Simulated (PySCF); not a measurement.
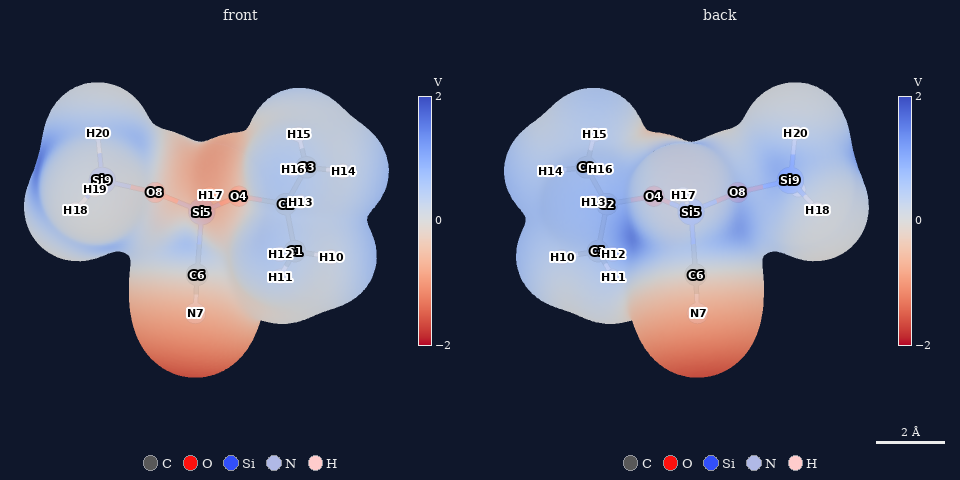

Figure. C$_{4}$H$_{11}$NO$_{2}$Si$_{2}$. The electrostatic potential painted on the density surface at 0.001 e/bohr³, seen from the front and from behind; the colour scale runs from red (negative) to blue (positive).

Geometry: GFN2-xTB.

Level of theory: PySCF 2.14.0, PBE0/pcSseg-1, SCF density, gas phase, non-relativistic.

```xyz
20

C    -2.1474   -0.8503   -0.8698
C    -1.6516    0.3293   -0.0404
C    -2.2112    1.6518   -0.5528
O    -0.2464    0.4047   -0.0978
Si    0.8947   -0.4000    0.6914
C     0.8111   -2.2445    0.3482
N     0.7308   -3.3718    0.1611
O     2.2701    0.1528    0.0828
Si    3.8225    0.4130   -0.3038
H    -3.2322   -0.9000   -0.8390
H    -1.7374   -1.7799   -0.4825
H    -1.8250   -0.7346   -1.9015
H    -1.9538    0.1865    1.0072
H    -3.2949    1.6517   -0.4799
H    -1.8144    2.4749    0.0353
H    -1.9214    1.7954   -1.5901
H     0.8653   -0.2185    2.1388
H     4.5934   -0.7072    0.2316
H     3.8666    0.4790   -1.7613
H     4.1762    1.6784    0.3355
```

### Describe the electrostatic potential map.

The most negative region (about −1.6 V, or −37 kcal/mol for a unit charge) lies over N7, the most positive (about +1.4 V, or +32 kcal/mol for a unit charge) over Si5 and Si9. N7 is a likely acceptor of a hydrogen bond.

Cost: the PBE0/pcSseg-1 NMR shielding run behind this (20 atoms in its input) took 2 min (wall time) on one thread of AMD EPYC, with a peak memory of 1 GiB. The host was shared, so the time is rough.
